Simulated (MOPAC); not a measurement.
CH6BSi: geometry relaxation (part 1 of 2)

System: CH6BSi, multiplicity 2, SMILES C[B][SiH3].
Method: PM3, unrestricted (MOPAC 23.2.5).

The atoms were displaced at random from an optimised geometry.

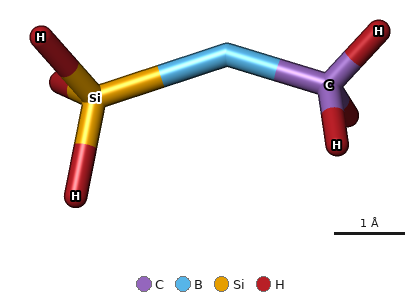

**Figure 1.** The input geometry (stick view, seen at a tilt). Bond lengths as drawn: B–C 1.53 Å, B–Si 1.99 Å, C–H 1.08 to 1.12 Å and H–Si 1.47 to 1.50 Å.

## Input file (mol.mop)
```
pm3 cycles=300 precise uhf ef mullik doublet gnorm=0.02 disp aux(precision=6) threads=1
optimise of CH6BSi

C     -0.706459     1.095574    -1.086600
B      0.348468     0.479180    -0.168061
Si     0.759213    -1.060937     1.022826
H     -1.319794     0.342587    -1.644150
H     -0.366741     1.854071    -1.778791
H     -1.415160     1.565970    -0.379476
H      2.077134    -1.606817     0.575295
H     -0.198147    -2.192420     1.043590
H      0.892949    -0.537914     2.387744
```

Run on 1 thread of Arm Neoverse V1, 24 GiB of memory available, shared host.

Launch command:
```bash
mopac mol.mop
```

## Log
```
MOPAC v23.2.5
PM3 CALCULATION RESULTS

 *  PM3        - The PM3 Hamiltonian to be used
 *  DOUBLET    - SPIN STATE DEFINED AS A DOUBLET
 *  UHF        - UNRESTRICTED HARTREE-FOCK CALCULATION
 *  PRECISE    - TIGHTER CRITERIA TO BE USED
 *  EF         - USE EF ROUTINE FOR MINIMUM SEARCH
 *  THREADS=1  - MULTI-THREADING NOT USED
 *  CYCLES=    - DO A MAXIMUM OF 300 STEPS
 *  GNORM      - EXIT WHEN GRADIENT NORM DROPS BELOW 0.020
 *  AUX        - OUTPUT AUXILIARY INFORMATION
 *  DISP       - PRINT DISPERSION AND HYDROGEN BOND ENERGIES
 *  MULLIK     - THE MULLIKEN ANALYSIS TO BE PERFORMED
pm3 cycles=300 precise uhf ef mullik doublet gnorm=0.02 disp aux(precision=6) threads=1
 optimise of CH6BSi

   ATOM   CHEMICAL          X               Y               Z
  NUMBER   SYMBOL      (ANGSTROMS)     (ANGSTROMS)     (ANGSTROMS)

     1       C         -0.70645900  *   1.09557400  *  -1.08660000  *
     2       B          0.34846800  *   0.47918000  *  -0.16806100  *
     3      Si          0.75921300  *  -1.06093700  *   1.02282600  *
     4       H         -1.31979400  *   0.34258700  *  -1.64415000  *
     5       H         -0.36674100  *   1.85407100  *  -1.77879100  *
     6       H         -1.41516000  *   1.56597000  *  -0.37947600  *
     7       H          2.07713400  *  -1.60681700  *   0.57529500  *
     8       H         -0.19814700  *  -2.19242000  *   1.04359000  *
     9       H          0.89294900  *  -0.53791400  *   2.38774400  *

          CARTESIAN COORDINATES

    NO.       ATOM           X           Y           Z

     1         C         -0.7065      1.0956     -1.0866
     2         B          0.3485      0.4792     -0.1681
     3        Si          0.7592     -1.0609      1.0228
     4         H         -1.3198      0.3426     -1.6442
     5         H         -0.3667      1.8541     -1.7788
     6         H         -1.4152      1.5660     -0.3795
     7         H          2.0771     -1.6068      0.5753
     8         H         -0.1981     -2.1924      1.0436
     9         H          0.8929     -0.5379      2.3877

           Empirical Formula: C H6 B Si  =     9 atoms

      MOLECULAR POINT GROUP   :   C1

 DOUBLET STATE CALCULATION

          UHF CALCULATION, NO. OF ALPHA ELECTRONS =    9
                           NO. OF BETA  ELECTRONS =    8

          Geometry optimization using EF

          DIAGONAL MATRIX USED AS START HESSIAN
```

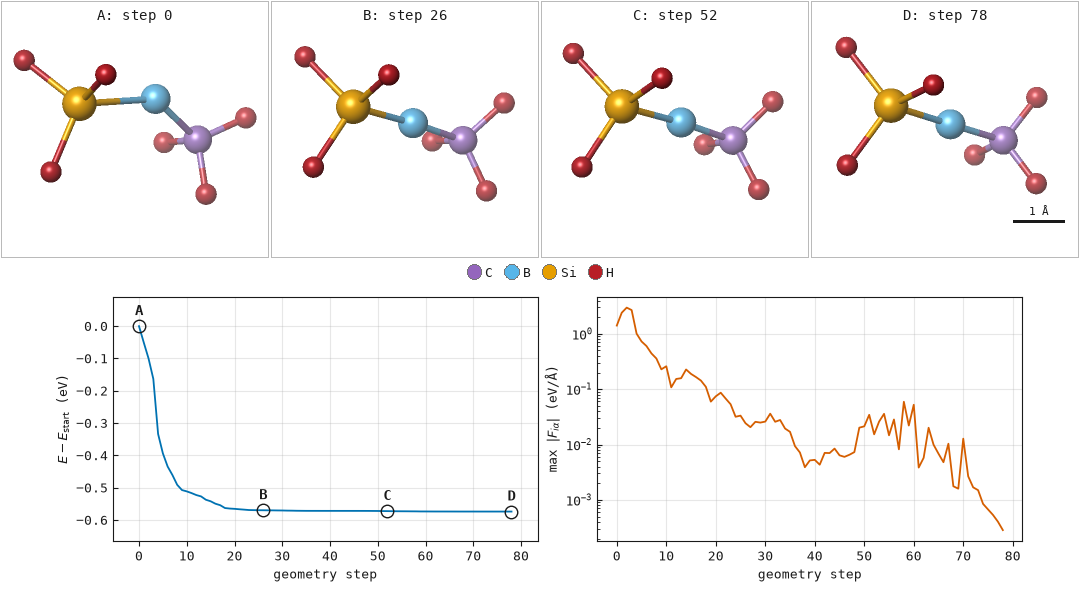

**Figure 2.** Frames of the relaxation (ball-and-stick view, seen at a tilt) above the curves, on which the letters mark them (steps are counted from 0).

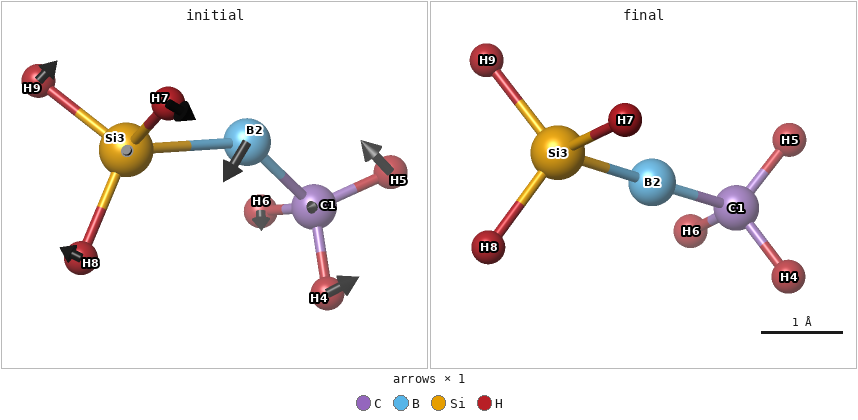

**Figure 3.** Before (left) and after (right) the relaxation, at one scale (ball-and-stick view, seen at a tilt). The black arrows give the displacements, at true length. The atom that moves furthest after the best rigid fit is B2 (0.58 Å). By element the largest moves are B 0.58 Å, H 0.56 Å, Si 0.13 Å, C 0.13 Å. Among the contacts that change: B2–Si3 1.990 → 1.671 Å, C1–B2 1.529 → 1.451 Å, Si3–H9 1.468 → 1.497 Å, C1–H4 1.120 → 1.099 Å. Among the angles that change: C1–B2–Si3 144.5° → 178.3°, B2–Si3–H9 107.4° → 113.0°, B2–Si3–H7 106.6° → 102.2°. The energy falls by 0.574 eV in 78 geometry steps. The largest force component goes from 1.4 to 0.00028 eV/Å. (Atoms are counted from 1 in the order of the input.)

```
 CYCLE:     1 TIME:   0.008 TIME LEFT:  2.00D  GRAD.:    69.921 HEAT:  57.66796
 CYCLE:     2 TIME:   0.000 TIME LEFT:  2.00D  GRAD.:    99.630 HEAT:  56.49988
 CYCLE:     3 TIME:   0.008 TIME LEFT:  2.00D  GRAD.:   124.904 HEAT:  55.36116
 CYCLE:     4 TIME:   0.000 TIME LEFT:  2.00D  GRAD.:   124.863 HEAT:  53.90311
 CYCLE:     5 TIME:   0.000 TIME LEFT:  2.00D  GRAD.:    53.855 HEAT:  49.97521
 CYCLE:     6 TIME:   0.000 TIME LEFT:  2.00D  GRAD.:    33.654 HEAT:  48.59052
 CYCLE:     7 TIME:   0.008 TIME LEFT:  2.00D  GRAD.:    28.891 HEAT:  47.64924
 CYCLE:     8 TIME:   0.000 TIME LEFT:  2.00D  GRAD.:    23.948 HEAT:  47.04457
 CYCLE:     9 TIME:   0.000 TIME LEFT:  2.00D  GRAD.:    16.302 HEAT:  46.34530
 CYCLE:    10 TIME:   0.000 TIME LEFT:  2.00D  GRAD.:    11.299 HEAT:  45.97159
 CYCLE:    11 TIME:   0.008 TIME LEFT:  2.00D  GRAD.:    11.780 HEAT:  45.87794
 CYCLE:    12 TIME:   0.000 TIME LEFT:  2.00D  GRAD.:     6.268 HEAT:  45.75646
 CYCLE:    13 TIME:   0.000 TIME LEFT:  2.00D  GRAD.:     8.150 HEAT:  45.61606
 CYCLE:    14 TIME:   0.008 TIME LEFT:  2.00D  GRAD.:     9.123 HEAT:  45.51929
 CYCLE:    15 TIME:   0.000 TIME LEFT:  2.00D  GRAD.:    11.138 HEAT:  45.28213
 CYCLE:    16 TIME:   0.000 TIME LEFT:  2.00D  GRAD.:     7.638 HEAT:  45.17166
 CYCLE:    17 TIME:   0.000 TIME LEFT:  2.00D  GRAD.:     9.408 HEAT:  44.99821
 CYCLE:    18 TIME:   0.008 TIME LEFT:  2.00D  GRAD.:     7.063 HEAT:  44.89254
 CYCLE:    19 TIME:   0.000 TIME LEFT:  2.00D  GRAD.:     5.862 HEAT:  44.68933
 CYCLE:    20 TIME:   0.000 TIME LEFT:  2.00D  GRAD.:     3.712 HEAT:  44.65300
 CYCLE:    21 TIME:   0.000 TIME LEFT:  2.00D  GRAD.:     2.890 HEAT:  44.63232
 CYCLE:    22 TIME:   0.008 TIME LEFT:  2.00D  GRAD.:     3.454 HEAT:  44.60180
 CYCLE:    23 TIME:   0.000 TIME LEFT:  2.00D  GRAD.:     3.629 HEAT:  44.57570
 CYCLE:    24 TIME:   0.000 TIME LEFT:  2.00D  GRAD.:     2.572 HEAT:  44.54710
 CYCLE:    25 TIME:   0.000 TIME LEFT:  2.00D  GRAD.:     1.705 HEAT:  44.53957
 CYCLE:    26 TIME:   0.000 TIME LEFT:  2.00D  GRAD.:     1.658 HEAT:  44.53349
 CYCLE:    27 TIME:   0.008 TIME LEFT:  2.00D  GRAD.:     1.170 HEAT:  44.53110
 CYCLE:    28 TIME:   0.000 TIME LEFT:  2.00D  GRAD.:     1.494 HEAT:  44.52572
 CYCLE:    29 TIME:   0.000 TIME LEFT:  2.00D  GRAD.:     1.327 HEAT:  44.52321
 CYCLE:    30 TIME:   0.008 TIME LEFT:  2.00D  GRAD.:     1.264 HEAT:  44.51726
 CYCLE:    31 TIME:   0.000 TIME LEFT:  2.00D  GRAD.:     1.131 HEAT:  44.51461
 CYCLE:    32 TIME:   0.008 TIME LEFT:  2.00D  GRAD.:     1.834 HEAT:  44.50547
 CYCLE:    33 TIME:   0.000 TIME LEFT:  2.00D  GRAD.:     1.276 HEAT:  44.50220
 CYCLE:    34 TIME:   0.000 TIME LEFT:  2.00D  GRAD.:     1.187 HEAT:  44.49491
 CYCLE:    35 TIME:   0.008 TIME LEFT:  2.00D  GRAD.:     0.854 HEAT:  44.49179
 CYCLE:    36 TIME:   0.008 TIME LEFT:  2.00D  GRAD.:     0.693 HEAT:  44.48861
 CYCLE:    37 TIME:   0.000 TIME LEFT:  2.00D  GRAD.:     0.398 HEAT:  44.48808
 CYCLE:    38 TIME:   0.000 TIME LEFT:  2.00D  GRAD.:     0.345 HEAT:  44.48771
 CYCLE:    39 TIME:   0.000 TIME LEFT:  2.00D  GRAD.:     0.232 HEAT:  44.48723
 CYCLE:    40 TIME:   0.008 TIME LEFT:  2.00D  GRAD.:     0.207 HEAT:  44.48697
 CYCLE:    41 TIME:   0.000 TIME LEFT:  2.00D  GRAD.:     0.206 HEAT:  44.48682
 CYCLE:    42 TIME:   0.000 TIME LEFT:  2.00D  GRAD.:     0.218 HEAT:  44.48671
 CYCLE:    43 TIME:   0.000 TIME LEFT:  2.00D  GRAD.:     0.333 HEAT:  44.48648
 CYCLE:    44 TIME:   0.000 TIME LEFT:  2.00D  GRAD.:     0.308 HEAT:  44.48630
 CYCLE:    45 TIME:   0.008 TIME LEFT:  2.00D  GRAD.:     0.364 HEAT:  44.48602
 CYCLE:    46 TIME:   0.000 TIME LEFT:  2.00D  GRAD.:     0.271 HEAT:  44.48568
 CYCLE:    47 TIME:   0.000 TIME LEFT:  2.00D  GRAD.:     0.242 HEAT:  44.48551
 CYCLE:    48 TIME:   0.000 TIME LEFT:  2.00D  GRAD.:     0.405 HEAT:  44.48494
 CYCLE:    49 TIME:   0.008 TIME LEFT:  2.00D  GRAD.:     0.412 HEAT:  44.48453
 CYCLE:    50 TIME:   0.000 TIME LEFT:  2.00D  GRAD.:     0.956 HEAT:  44.48196
 CYCLE:    51 TIME:   0.000 TIME LEFT:  2.00D  GRAD.:     0.872 HEAT:  44.47983
 CYCLE:    52 TIME:   0.008 TIME LEFT:  2.00D  GRAD.:     1.471 HEAT:  44.47254
 CYCLE:    53 TIME:   0.000 TIME LEFT:  2.00D  GRAD.:     0.767 HEAT:  44.46940
 CYCLE:    54 TIME:   0.008 TIME LEFT:  2.00D  GRAD.:     1.716 HEAT:  44.46352
 CYCLE:    55 TIME:   0.000 TIME LEFT:  2.00D  GRAD.:     1.448 HEAT:  44.46005
 CYCLE:    56 TIME:   0.000 TIME LEFT:  2.00D  GRAD.:     0.673 HEAT:  44.45794
 CYCLE:    57 TIME:   0.008 TIME LEFT:  2.00D  GRAD.:     1.531 HEAT:  44.45665
 CYCLE:    58 TIME:   0.000 TIME LEFT:  2.00D  GRAD.:     0.484 HEAT:  44.45350
 CYCLE:    59 TIME:   0.008 TIME LEFT:  2.00D  GRAD.:     3.053 HEAT:  44.45161
 CYCLE:    60 TIME:   0.000 TIME LEFT:  2.00D  GRAD.:     1.122 HEAT:  44.44530
 CYCLE:    61 TIME:   0.008 TIME LEFT:  2.00D  GRAD.:     2.941 HEAT:  44.44514
 CYCLE:    62 TIME:   0.008 TIME LEFT:  2.00D  GRAD.:     0.207 HEAT:  44.44316
 CYCLE:    63 TIME:   0.000 TIME LEFT:  2.00D  GRAD.:     0.236 HEAT:  44.44195
 CYCLE:    64 TIME:   0.008 TIME LEFT:  2.00D  GRAD.:     1.131 HEAT:  44.44157
 CYCLE:    65 TIME:   0.000 TIME LEFT:  2.00D  GRAD.:     0.565 HEAT:  44.44116
 CYCLE:    66 TIME:   0.000 TIME LEFT:  2.00D  GRAD.:     0.371 HEAT:  44.44069
 CYCLE:    67 TIME:   0.000 TIME LEFT:  2.00D  GRAD.:     0.290 HEAT:  44.43996
 CYCLE:    68 TIME:   0.008 TIME LEFT:  2.00D  GRAD.:     0.533 HEAT:  44.43893
 CYCLE:    69 TIME:   0.000 TIME LEFT:  2.00D  GRAD.:     0.107 HEAT:  44.43861
 CYCLE:    70 TIME:   0.000 TIME LEFT:  2.00D  GRAD.:     0.099 HEAT:  44.43838
 CYCLE:    71 TIME:   0.008 TIME LEFT:  2.00D  GRAD.:     0.656 HEAT:  44.43903
 CYCLE:    72 TIME:   0.000 TIME LEFT:  2.00D  GRAD.:     0.166 HEAT:  44.43816
 CYCLE:    73 TIME:   0.000 TIME LEFT:  2.00D  GRAD.:     0.102 HEAT:  44.43806
 CYCLE:    74 TIME:   0.008 TIME LEFT:  2.00D  GRAD.:     0.087 HEAT:  44.43802
 CYCLE:    75 TIME:   0.000 TIME LEFT:  2.00D  GRAD.:     0.053 HEAT:  44.43798
 CYCLE:    76 TIME:   0.000 TIME LEFT:  2.00D  GRAD.:     0.032 HEAT:  44.43792
 CYCLE:    77 TIME:   0.008 TIME LEFT:  2.00D  GRAD.:     0.028 HEAT:  44.43790
 CYCLE:    78 TIME:   0.000 TIME LEFT:  2.00D  GRAD.:     0.023 HEAT:  44.43788
 CYCLE:    79 TIME:   0.000 TIME LEFT:  2.00D  GRAD.:     0.017 HEAT:  44.43786

     GRADIENT =  0.01695 IS LESS THAN CUTOFF =  0.02000

 -------------------------------------------------------------------------------
 pm3 cycles=300 precise uhf ef mullik doublet gnorm=0.02 disp aux(precision=6) threads=1
 optimise of CH6BSi

     GEOMETRY OPTIMISED USING EIGENVECTOR FOLLOWING (EF).
     SCF FIELD WAS ACHIEVED

                              PM3 CALCULATION

          FINAL HEAT OF FORMATION =         44.43786 KCAL/MOL =     185.92800 KJ/MOL

          TOTAL ENERGY            =      -8696.25130 KCAL/MOL = ELECTRONIC ENERGY + CORE-CORE REPULSION
          ENERGY OF ATOMS         =       8740.68916 KCAL/MOL
                              SUM =         44.43786 KCAL/MOL
          DISPERSION ENERGY       =          0.00000 KCAL/MOL
                              SUM =         44.43786 KCAL/MOL = FINAL HEAT OF FORMATION

          TOTAL ENERGY            =       -377.10515 EV
          ELECTRONIC ENERGY       =      -1066.20009 EV
          CORE-CORE REPULSION     =        689.09494 EV
          COSMO AREA              =        112.56 SQUARE ANGSTROMS
          COSMO VOLUME            =         98.65 CUBIC ANGSTROMS

          GRADIENT NORM           =          0.01695          =       0.00565 PER ATOM
          IONIZATION POTENTIAL    =          8.076553 EV
          ALPHA SOMO LUMO (EV)    =         -8.077  0.629
          BETA  SOMO LUMO (EV)    =        -11.336  0.866
          NO. OF ALPHA ELECTRONS  =          9
          NO. OF BETA  ELECTRONS  =          8
          MOLECULAR WEIGHT        =         56.9539         POINT GROUP:  C1

          MOLECULAR DIMENSIONS (Angstroms)

            Atom       Atom       Distance
            H     8    H     5     4.80786
            H     4    H     9     3.78335
            H     6    H     7     3.38896

          SCF CALCULATIONS        =         81

          WALL-CLOCK TIME         =      0.203 SECONDS
          COMPUTATION TIME        =      0.205 SECONDS

   ATOM   CHEMICAL          X               Y               Z
  NUMBER   SYMBOL      (ANGSTROMS)     (ANGSTROMS)     (ANGSTROMS)

     1       C         -0.60711276  *   1.04674188  *  -1.02559511  *
     2       B          0.00374978  *   0.12950648  *  -0.08157697  *
     3      Si          0.73813992  *  -0.94188369  *   0.96949646  *
     4       H         -0.96764278  *   0.58569497  *  -1.95547757  *
     5       H          0.01135848  *   1.91249826  *  -1.29977649  *
     6       H         -1.48971184  *   1.42683583  *  -0.47688359  *
     7       H          1.93069411  *  -1.39098943  *   0.18014630  *
     8       H         -0.11253553  *  -2.12745797  *   1.30386415  *
     9       H          1.19530074  *  -0.29582489  *   2.24002907  *

                             CARTESIAN COORDINATES
```
